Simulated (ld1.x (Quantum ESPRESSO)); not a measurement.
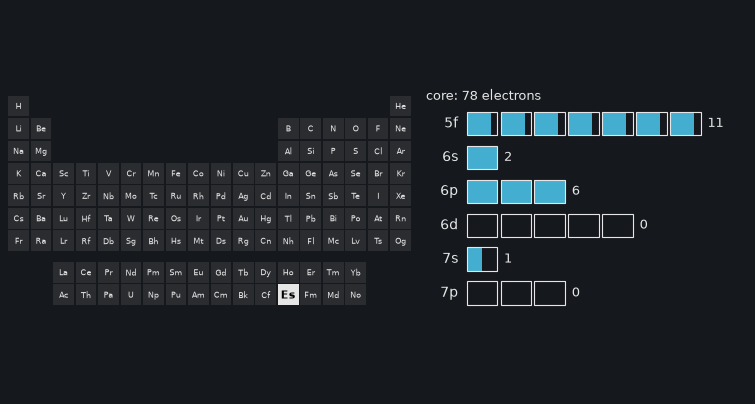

Figure 1. Left, the place of einsteinium in the periodic table; right, the valence shells of the reference configuration: a box for each of the 2l + 1 orbitals, shaded by the share of the shell that is filled, with the electron count at the right.

## Pseudopotential generation, with input and output: Es

- system: einsteinium (Es, Z = 99), core [Xe] 4f14 5d10, reference valence 5f11 6s2 6p6 6d0 7s1 7p0 (an ion of charge +1), valence charge 21.
- method: ultrasoft potential, LDA (PZ), fully relativistic, made with ld1.x (Quantum ESPRESSO) 7.5

## The input
```
 &input
   title='Es', zed=99., rel=2, dft='PZ', iswitch=3,
   config='[Rn] 5f11 6d0 7s1 7p0', rel_dist='average',
   nld=7, rlderiv=3.15, eminld=-7.0, emaxld=5.0, deld=0.02
 /
 &inputp
   pseudotype=3, tm=.true., lloc=-1, rcloc=1.35,
   nlcc=.true., new_core_ps=.true., rcore=0.55,
   which_augfun='PSQ', rmatch_augfun_nc=.true.,
   file_pseudopw='Es.UPF', file_wfcaegen='ae.wfc', file_wfcncgen='nc.wfc', file_beta='beta', file_chi='chi', file_wfcusgen='us.wfc'
 /
8
6S  1  0   2.00   0.00  1.60  1.90  0.0
7S  2  0   1.00   0.00  1.60  1.90  0.0
6P  2  1   6.00   0.00  0.60  0.75  0.0
7P  3  1   0.00   0.00  0.60  0.75  0.0
6D  3  2   0.00   0.00  2.30  2.90  0.0
6D  3  2   0.00   0.20  2.30  2.90  0.0
5F  4  3  11.00   0.00  1.45  1.60  0.0
5F  4  3   0.00   2.00  1.45  1.60  0.0
 &test
   configts(1)='5f11 6s2 6p6 6d0 7s1 7p0'
 /
```

Run as:
```bash
ld1.x < Es.in > Es.out
```

## The program's output
```
     Program LD1 v.7.5
     --------------------------- All-electron run ----------------------------

     Es
     dirac relativistic calculation

     atomic number is 99.00
     dft =PZ   lsd =0 sic =0 latt =0  beta=0.20 tr2=1.0E-14
     Exchange-correlation= PZ
                           (   1   1   0   0   0   0   0)
     mesh =1297 r(mesh) =  99.97100 a.u. xmin = -7.00 dx = 0.01250
     1 Ry =  13.60569312 eV, c = 137.03599908

     n l j   nl                  e(Ry)          e(Ha)          e(eV)
     Spin orbit split results
     1 0 0.5 1S 1( 2.00)    -10207.3669     -5103.6834   -138878.3011
     2 0 0.5 2S 1( 2.00)     -1961.8430      -980.9215    -26692.2332
     2 1 0.5 2P 1( 2.00)     -1895.5111      -947.7555    -25789.7421
     2 1 1.5 2P 1( 4.00)     -1487.4529      -743.7265    -20237.8278
     3 0 0.5 3S 1( 2.00)      -506.7613      -253.3807     -6894.8394
     3 1 0.5 3P 1( 2.00)      -476.7392      -238.3696     -6486.3668
     3 1 1.5 3P 1( 4.00)      -380.9066      -190.4533     -5182.4978
     4 0 0.5 4S 1( 2.00)      -134.6796       -67.3398     -1832.4090
     4 1 0.5 4P 1( 2.00)      -120.9049       -60.4524     -1644.9946
     4 1 1.5 4P 1( 4.00)       -94.9895       -47.4948     -1292.3983
     3 2 1.5 3D 1( 4.00)      -335.0104      -167.5052     -4558.0482
     3 2 2.5 3D 1( 6.00)      -316.4749      -158.2374     -4305.8603
     5 0 0.5 5S 1( 2.00)       -31.1910       -15.5955      -424.3747
     5 1 0.5 5P 1( 2.00)       -25.5527       -12.7764      -347.6627
     5 1 1.5 5P 1( 4.00)       -18.8591        -9.4296      -256.5917
     4 2 1.5 4D 1( 4.00)       -73.5944       -36.7972     -1001.3030
     4 2 2.5 4D 1( 6.00)       -68.9760       -34.4880      -938.4665
     6 0 0.5 6S 1( 2.00)        -4.7716        -2.3858       -64.9215
     5 2 1.5 5D 1( 4.00)       -10.7075        -5.3538      -145.6830
     5 2 2.5 5D 1( 6.00)        -9.7178        -4.8589      -132.2178
     4 3 2.5 4F 1( 6.00)       -40.7545       -20.3772      -554.4926
     4 3 3.5 4F 1( 8.00)       -39.4797       -19.7398      -537.1487
     6 1 0.5 6P 1( 2.00)        -3.1125        -1.5563       -42.3480
     6 1 1.5 6P 1( 4.00)        -2.0932        -1.0466       -28.4790
     5 3 2.5 5F 1( 4.71)        -0.9076        -0.4538       -12.3483
     5 3 3.5 5F 1( 6.29)        -0.7760        -0.3880       -10.5580
     6 2 1.5 6D 1( 0.00)        -0.5185        -0.2592        -7.0542
     6 2 2.5 6D 1( 0.00)        -0.4732        -0.2366        -6.4383
     7 0 0.5 7S 1( 1.00)        -0.7197        -0.3599        -9.7923
     7 1 0.5 7P 1( 0.00)        -0.4540        -0.2270        -6.1774
     7 1 1.5 7P 1( 0.00)        -0.3674        -0.1837        -4.9986
     Averaged results
     1 0     1S 1( 2.00)    -10207.3669     -5103.6834   -138878.3011
     2 0     2S 1( 2.00)     -1961.8430      -980.9215    -26692.2332
     2 1     2P 1( 6.00)     -1623.4723      -811.7361    -22088.4659
     3 0     3S 1( 2.00)      -506.7613      -253.3807     -6894.8394
     3 1     3P 1( 6.00)      -412.8508      -206.4254     -5617.1208
     4 0     4S 1( 2.00)      -134.6796       -67.3398     -1832.4090
     4 1     4P 1( 6.00)      -103.6280       -51.8140     -1409.9304
     3 2     3D 1(10.00)      -323.8891      -161.9445     -4406.7354
     5 0     5S 1( 2.00)       -31.1910       -15.5955      -424.3747
     5 1     5P 1( 6.00)       -21.0903       -10.5452      -286.9487
     4 2     4D 1(10.00)       -70.8234       -35.4117      -963.6011
     6 0     6S 1( 2.00)        -4.7716        -2.3858       -64.9215
     5 2     5D 1(10.00)       -10.1137        -5.0568      -137.6039
     4 3     4F 1(14.00)       -40.0260       -20.0130      -544.5818
     6 1     6P 1( 6.00)        -2.4330        -1.2165       -33.1020
     5 3     5F 1(11.00)        -0.8324        -0.4162       -11.3253
     6 2     6D 1( 0.00)        -0.4913        -0.2457        -6.6847
     7 0     7S 1( 1.00)        -0.7197        -0.3599        -9.7923
     7 1     7P 1( 0.00)        -0.3963        -0.1981        -5.3915

     final scf error:  5.8E-15 reached in  41 iterations

     Etot =  -67980.353643 Ry,  -33990.176822 Ha, -924919.830066 eV

     Ekin =   87459.152442 Ry,   43729.576221 Ha, 1189942.388923 eV
     Encl = -179410.396054 Ry,  -89705.198027 Ha,-2441002.791782 eV
     Eh   =   25038.299674 Ry,   12519.149837 Ha,  340663.421685 eV
     Exc  =   -1067.409706 Ry,    -533.704853 Ha,  -14522.848892 eV

     normalization and overlap integrals

     s(1S/1S) =  1.000000  <r> =   0.0122  <r2> =    0.0002  r(max) =   0.0070
     s(2S/2S) =  1.000000  <r> =   0.0502  <r2> =    0.0031  r(max) =   0.0431
     s(2P/2P) =  1.000000  <r> =   0.0402  <r2> =    0.0021  r(max) =   0.0307
     s(2P/2P) =  1.000000  <r> =   0.0515  <r2> =    0.0032  r(max) =   0.0400
     s(3S/3S) =  1.000000  <r> =   0.1314  <r2> =    0.0199  r(max) =   0.1231
     s(3P/3P) =  1.000000  <r> =   0.1229  <r2> =    0.0178  r(max) =   0.1127
     s(3P/3P) =  1.000000  <r> =   0.1430  <r2> =    0.0238  r(max) =   0.1326
     s(4S/4S) =  1.000000  <r> =   0.2837  <r2> =    0.0911  r(max) =   0.2705
     s(4P/4P) =  1.000000  <r> =   0.2809  <r2> =    0.0900  r(max) =   0.2671
     s(4P/4P) =  1.000000  <r> =   0.3196  <r2> =    0.1160  r(max) =   0.3027
     s(3D/3D) =  1.000000  <r> =   0.1228  <r2> =    0.0177  r(max) =   0.1020
     s(3D/3D) =  1.000000  <r> =   0.1285  <r2> =    0.0193  r(max) =   0.1059
     s(5S/5S) =  1.000000  <r> =   0.5775  <r2> =    0.3733  r(max) =   0.5515
     s(5P/5P) =  1.000000  <r> =   0.5957  <r2> =    0.3989  r(max) =   0.5655
     s(5P/5P) =  1.000000  <r> =   0.6775  <r2> =    0.5155  r(max) =   0.6407
     s(4D/4D) =  1.000000  <r> =   0.3134  <r2> =    0.1132  r(max) =   0.2915
     s(4D/4D) =  1.000000  <r> =   0.3245  <r2> =    0.1211  r(max) =   0.3027
     s(6S/6S) =  1.000000  <r> =   1.2781  <r2> =    1.8282  r(max) =   1.1675
     s(5D/5D) =  1.000000  <r> =   0.7426  <r2> =    0.6267  r(max) =   0.6821
     s(5D/5D) =  1.000000  <r> =   0.7708  <r2> =    0.6753  r(max) =   0.6993
     s(4F/4F) =  1.000000  <r> =   0.3077  <r2> =    0.1101  r(max) =   0.2509
     s(4F/4F) =  1.000000  <r> =   0.3130  <r2> =    0.1138  r(max) =   0.2573
     s(6P/6P) =  1.000000  <r> =   1.4290  <r2> =    2.3034  r(max) =   1.2584
     s(6P/6P) =  1.000000  <r> =   1.7138  <r2> =    3.3240  r(max) =   1.4805
     s(5F/5F) =  1.000000  <r> =   1.1351  <r2> =    1.6068  r(max) =   0.8436
     s(5F/5F) =  1.000000  <r> =   1.1830  <r2> =    1.7648  r(max) =   0.8542
     s(6D/6D) =  1.000000  <r> =   2.8795  <r2> =    9.8444  r(max) =   2.1541
     s(6D/6D) =  1.000000  <r> =   3.0809  <r2> =   11.2572  r(max) =   2.3219
     s(7S/7S) =  1.000000  <r> =   3.4929  <r2> =   13.6918  r(max) =   3.0568
     s(7P/7P) =  1.000000  <r> =   4.3343  <r2> =   21.1525  r(max) =   3.7336
     s(7P/7P) =  1.000000  <r> =   5.0414  <r2> =   28.5326  r(max) =   4.4477

     ------------------------ End of All-electron run ------------------------

     --------------------- Generating US pseudopotential ---------------------

      Generating local potential from pseudized AE potential:
      Matching radius rcloc =   1.3500

      Local pseudo, rcloc= 1.356 Estimated cut-off energy=    13.58 Ry

      Computing core charge for nlcc:

       r > 0.55 : true rho core
      Core charge pseudized with two Bessel functions
      Integrated core pseudo-charge :  33.77

     Fully relativistic calculation: |psi|^2

     Wfc 6S LC norm =  0.99960936 SC norm =  0.00039064 missing  0.00000001

     Wfc 7S LC norm =  0.99995207 SC norm =  0.00004571 missing  0.00000223

     Wfc 6P LC norm =  0.99969048 SC norm =  0.00030949 missing  0.00000002

     Wfc 6P LC norm =  0.99978768 SC norm =  0.00021200 missing  0.00000031

     Wfc 7P LC norm =  0.99996967 SC norm =  0.00003002 missing  0.00000031

     Wfc 7P LC norm =  0.99997629 SC norm =  0.00002075 missing  0.00000297

     Wfc 6D LC norm =  0.99993039 SC norm =  0.00006956 missing  0.00000006

     Wfc 6D LC norm =  0.99994064 SC norm =  0.00005508 missing  0.00000428

     Wfc 5F LC norm =  0.99950921 SC norm =  0.00049079 missing  0.00000000

     Wfc 5F LC norm =  0.99953844 SC norm =  0.00046132 missing  0.00000025
      Wfc-us  6S rcutus= 1.877  Estimated cut-off energy=    15.42 Ry
      Wfc-us  7S rcutus= 1.877  Estimated cut-off energy=    30.05 Ry
      Wfc-us  6P rcutus= 0.744  Estimated cut-off energy=   240.39 Ry
      Wfc-us  6P rcutus= 0.744  Estimated cut-off energy=   187.14 Ry
      Wfc-us  7P rcutus= 0.744  Estimated cut-off energy=   248.51 Ry
      Wfc-us  7P rcutus= 0.744  Estimated cut-off energy=   192.89 Ry
      Wfc-us  6D rcutus= 2.872  Estimated cut-off energy=    13.81 Ry
      Wfc-us  6D rcutus= 2.872  Estimated cut-off energy=    13.71 Ry
      Wfc-us  6D rcutus= 2.872  Estimated cut-off energy=    17.55 Ry
      Wfc-us  6D rcutus= 2.872  Estimated cut-off energy=    16.46 Ry
      Wfc-us  5F rcutus= 1.616  Estimated cut-off energy=    61.18 Ry
      Wfc-us  5F rcutus= 1.616  Estimated cut-off energy=    60.99 Ry
      Wfc-us  5F rcutus= 1.616  Estimated cut-off energy=   102.82 Ry
      Wfc-us  5F rcutus= 1.616  Estimated cut-off energy=   101.77 Ry

      Problem with multipole  7  2:  9  2 l3=  2     -0.0000228
      Problem with multipole  7  2:  9  2 l3=  4     -0.0001201

     Q pseudized with Bessel functions
     Expected ecutrho=    1057.9673 due to l1=  1   l2=  3

       Warning: n=2, l=1 expected 0 nodes, found 1
       Setting wfc to zero for this iteration
       (This warning will only be printed once per wavefunction)

       Zero norm: self consistency problem; state:  4 (l=  1, j=0.5)
       Zero norm: self consistency problem; state:  5 (l=  1, j=1.5)

 %%%%%%%%%%%%%%%%%%%%%%%%%%%%%%%%%%%%%%%%%%%%%%%%%%%%%%%%%%%%%%%%%%%%%%%%%%%%%%
     Error in routine chargeps (1):
     negative rho
 %%%%%%%%%%%%%%%%%%%%%%%%%%%%%%%%%%%%%%%%%%%%%%%%%%%%%%%%%%%%%%%%%%%%%%%%%%%%%%

     stopping ...
```

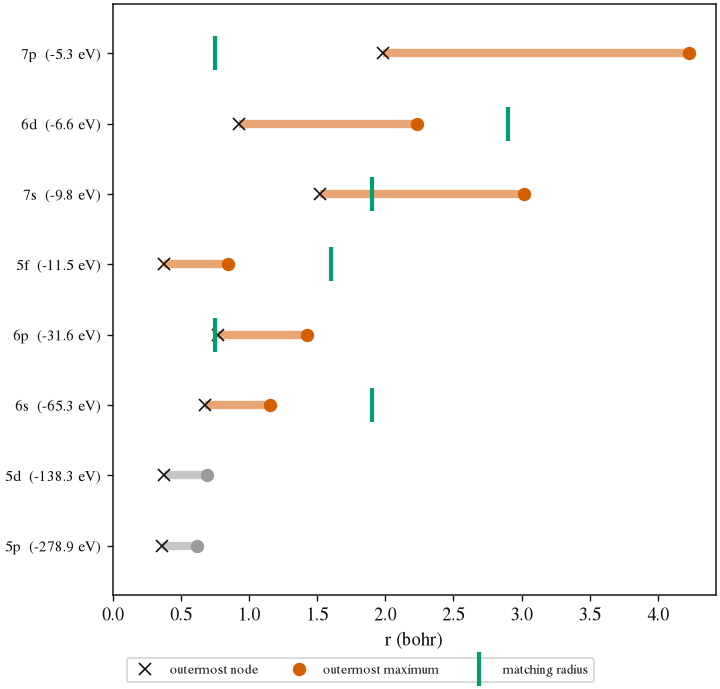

Figure 2. Outer shells of the all-electron reference atom: each bar runs from the outermost node (or the nucleus) to the outermost maximum of u(r); the tick is the radius chosen for the pseudo-wave. Shells without a tick have no pseudo-wave of their own. Levels, nodes and maxima are from ld1.x, scalar-relativistic.

- Radii against the shells: 6s: 1.90 bohr, outside the maximum; 6p: 0.75 bohr, inside the outermost node; 5f: 1.60 bohr, outside the maximum; 7s: 1.90 bohr, between node and maximum; 6d: 2.90 bohr, outside the maximum; 7p: 0.75 bohr, inside the outermost node.

## What the run reported

| quantity | value |
| --- | --- |
| outcome | ended with an error |
| hardware | 1 CPU thread, shared host |

## Diagnosis

The generator stopped with the message “chargeps: negative rho”. In words: the spherical valence density built from the smooth waves and the augmentation charge turned negative at some radius. The 6p radius (0.750 bohr) lies inside the outermost all-electron node (0.774 bohr).

Cost: the calculation behind this lasted 0.29 s of wall time on one thread (processor not recorded).
